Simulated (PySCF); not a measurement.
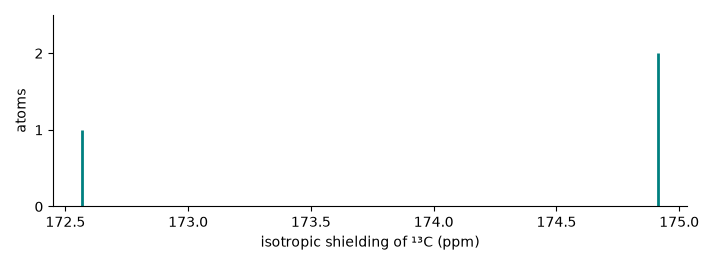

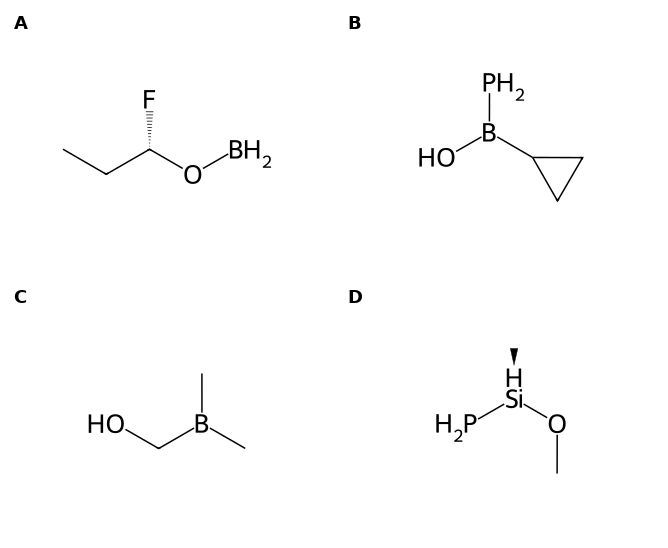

The sticks are computed shieldings of one of the molecules, for one fixed geometry (PBE0-D3(BJ)/def2-SVP) with near-equal lines merged to their mean. Low shielding means a high chemical shift. Method: GIAO KT2/pcSseg-1 NMR shielding, non-relativistic, gas phase (PySCF 2.14.0).

Which molecule gives this pattern?

B, `OB(P)C1CC1`. Its 3 C atoms give lines at 172.6, 174.9 (2 atoms) ppm.

Time and hardware: 4 timed runs behind this (KT2/pcSseg-1 NMR shielding; inputs of 14 atoms) took 14 to 23 s of wall time each, on one thread of Arm Neoverse V1 or Arm Neoverse V2. The hosts were shared, so the times are rough.
